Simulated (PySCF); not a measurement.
# Ways to converge the SCF of RbSe

The same problem is solved with other solver options, one edit a run.

Program: PySCF 2.14.0. Level of theory: method and basis as typed in the scripts. These are calculated values, not measurements.

3 further runs of the same task are left out: 1 for a known fault of the program, 2 that didn't finish.

## (1) Where the work starts

RbSe: 2 atoms, charge 0, spin multiplicity 2.

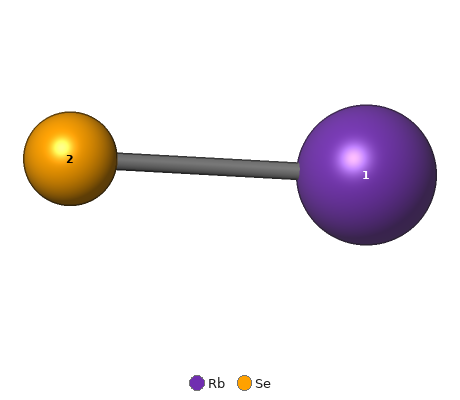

Start geometry, drawn with rubidium purple, selenium orange; atoms are numbered from 1 in the order of the file.

## (2) The base run

Input file input.py:

```python
from pyscf import gto, scf, mp

mol = gto.M(
    atom='Rb 0 0 0; Se 0 0 3.396',
    basis='lanl2dz',
    ecp={'Rb': 'lanl2dz', 'Se': 'lanl2dz'},
    charge=0,
    spin=1,
    verbose=3,
)
mf = scf.UHF(mol)
mf.kernel()
mp.MP2(mf).kernel()
mf.dip_moment()
print('orbital energies (hartree):', [e[max(0, n-3):n+3].round(4) for e, n in zip(mf.mo_energy, mol.nelec)])
```

Run with:

```console
$ OMP_NUM_THREADS=1 python input.py
```

Its log is not repeated here.

Base result: E(SCF) = -32.632572 Eh, E(MP2) − E(SCF) = -0.01936 Eh, ⟨S²⟩ = 0.757, μ = 14.04 D (of the SCF density).

The bond length is a typed value, not an optimised one.

## (3) Second-order solver on

Edit 1 changes second-order solver: off → on.

Changes to input.py since step 2:

```diff
@@ -11,2 +11,3 @@
 mf = scf.UHF(mol)
+mf = mf.newton()
 mf.kernel()
```

Run with:

```console
$ OMP_NUM_THREADS=1 python input.py
```

Output:

```text
converged SCF energy = -32.6325722137113  <S^2> = 0.75691544  2S+1 = 2.0069035
E(UMP2) = -32.6519325642052  E_corr = -0.0193603504939128
E(SCS-UMP2) = -32.6524982053502  E_corr = -0.0199259916389131
Dipole moment(X, Y, Z, Debye):  0.00000,  0.00000, -14.04016
orbital energies (hartree): [array([-0.2884, -0.2474, -0.2391, -0.0167,  0.0164,  0.0187]), array([-0.6406, -0.2145, -0.2101, -0.0167,  0.013 ,  0.0188])]
```

It took 1.4 s on 1 thread of Intel Xeon Platinum 8488C, shared host.

Result: E(SCF) = -32.632572 Eh (no change), E(MP2) − E(SCF) = -0.01936 Eh, ⟨S²⟩ = 0.757, μ = 14.04 D (of the SCF density).

## (4) Smearing width 0.005 hartree

Edit 2 changes smearing width: none → 0.005 hartree; step after the SCF: mp2 → none.

Changes to input.py since step 2:

```diff
@@ -1,2 +1,2 @@
-from pyscf import gto, scf, mp
+from pyscf import gto, scf
 
@@ -11,4 +11,4 @@
 mf = scf.UHF(mol)
+mf = scf.addons.smearing_(mf, sigma=0.005, method='fermi')
 mf.kernel()
-mp.MP2(mf).kernel()
 mf.dip_moment()
```

Run with:

```console
$ OMP_NUM_THREADS=1 python input.py
```

Output:

```text
converged SCF energy = -32.5288176670536  <S^2> = -7.1054274e-15  2S+1 = 1
Dipole moment(X, Y, Z, Debye):  0.00000, -0.00000, -11.74500
orbital energies (hartree): [array([-0.2494, -0.2494, -0.1075, -0.0117,  0.0187,  0.0187]), array([-0.7151, -0.2494, -0.2494, -0.1075, -0.0117,  0.0187])]
```

It took 1.5 s on 1 thread of Intel Xeon Platinum 8488C, shared host.

Result: E(SCF) = -32.528818 Eh, ⟨S²⟩ = 0.000, μ = 11.74 D.

Smearing with one chemical potential does not keep the typed spin. The energy is that at the smeared occupations, without the entropy term. Smearing with one chemical potential need not keep the typed spin, and ⟨S²⟩ has no meaning at fractional occupations. Both spins end with the same levels: the smearing has lost the typed open shell.

## (5) Damping 0.2

Edit 3 changes damping: none → 0.2.

Changes to input.py since step 2:

```diff
@@ -11,2 +11,4 @@
 mf = scf.UHF(mol)
+mf.damp = 0.2
+mf.diis_start_cycle = 8
 mf.kernel()
```

Run with:

```console
$ OMP_NUM_THREADS=1 python input.py
```

Output:

```text
converged SCF energy = -32.6325722136984  <S^2> = 0.75691621  2S+1 = 2.0069043
E(UMP2) = -32.6519325986879  E_corr = -0.0193603849895008
E(SCS-UMP2) = -32.6524982405056  E_corr = -0.0199260268072182
Dipole moment(X, Y, Z, Debye):  0.00000, -0.00000, -14.04013
orbital energies (hartree): [array([-0.2884, -0.2474, -0.2391, -0.0167,  0.0164,  0.0187]), array([-0.6406, -0.2145, -0.2101, -0.0167,  0.013 ,  0.0188])]
```

Wall time 1.5 s (1 thread of Intel Xeon Platinum 8488C, shared host).

Outcome: E(SCF) = -32.632572 Eh (no change), E(MP2) − E(SCF) = -0.01936 Eh, ⟨S²⟩ = 0.757, μ = 14.04 D (of the SCF density).

The script also starts DIIS later, which adds to the count of cycles.

## (6) Initial guess core

Edit 4 changes initial guess: minao → core.

Changes to input.py since step 2:

```diff
@@ -11,2 +11,3 @@
 mf = scf.UHF(mol)
+mf.init_guess = 'core'
 mf.kernel()
```

Run with:

```console
$ OMP_NUM_THREADS=1 python input.py
```

Output:

```text
converged SCF energy = -32.6325722137206  <S^2> = 0.7569156  2S+1 = 2.0069037
E(UMP2) = -32.6519325671414  E_corr = -0.0193603534208334
E(SCS-UMP2) = -32.6524982094304  E_corr = -0.0199259957098
Dipole moment(X, Y, Z, Debye): -0.00000, -0.00000, -14.04016
orbital energies (hartree): [array([-0.2884, -0.2474, -0.2391, -0.0167,  0.0164,  0.0187]), array([-0.6406, -0.2145, -0.2101, -0.0167,  0.013 ,  0.0188])]
```

Run time: 0.98 s. Hardware: 1 thread of Intel Xeon Platinum 8488C, shared host.

This run: E(SCF) = -32.632572 Eh (no change), E(MP2) − E(SCF) = -0.01936 Eh, ⟨S²⟩ = 0.757, μ = 14.04 D (of the SCF density).

## (7) Side by side

```tsv
run	E(SCF) (hartree)	from base (eV)	SCF dipole (D)	after the SCF
base	-32.632572	0	14.04	MP2 correlation -0.527 eV
second-order solver on	-32.632572	0.0000	14.04	MP2 correlation -0.527 eV
smearing width 0.005 hartree	-32.528818	not comparable	11.74	n/a
damping 0.2	-32.632572	0.0000	14.04	MP2 correlation -0.527 eV
initial guess core	-32.632572	0.0000	14.04	MP2 correlation -0.527 eV
```

Wall time on 1 thread of Intel Xeon Platinum 8488C, shared host, start-up included: base 1.6 s; second-order solver on 1.4 s; smearing width 0.005 hartree 1.5 s; damping 0.2 1.5 s; initial guess core 0.98 s.

No change of the SCF energy comes from second-order solver on or damping 0.2 or initial guess core. PySCF falls back to minao for a guess that it doesn't know or can't read, so that run repeats the base.
